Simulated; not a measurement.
# Amorphous Ge₂Sb₂Te₅ with 5 at. % C: density of states

Amorphous Ge₂Sb₂Te₅ with 5 at. % C. The cell has 76 atoms. It was melted and quenched with a machine-learned potential, then relaxed with the functional used here. Calculated with the PBE functional (a plane-wave cutoff of 420 eV and the Γ point alone). The curves show what each element contributes.

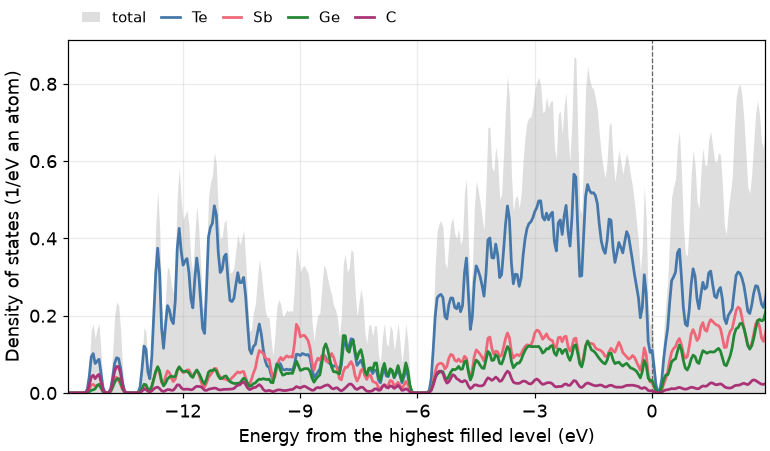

Filled and empty levels are 0.3 eV apart. Only the Γ point was run; other k-points may narrow this a little. The uppermost 1.5 eV of filled states are mostly Te p (about 65 %), then Sb p (15 %). In the first eV above the gap, Te p has the largest share (about 50 %). Gaps from PBE are as a rule too small. Spin–orbit coupling is left out. This cell is one sample of the disorder; single levels at the edges of the gap, and with them its width, differ from sample to sample.

Cost of the run (SCF and DOS, PBE+D3(BJ), Ge4Sb4Te10C, 76 atoms, k-mesh 1×1×1, cutoff 420 eV): 38 s of wall time on 4 threads of Arm Neoverse V2, shared host.
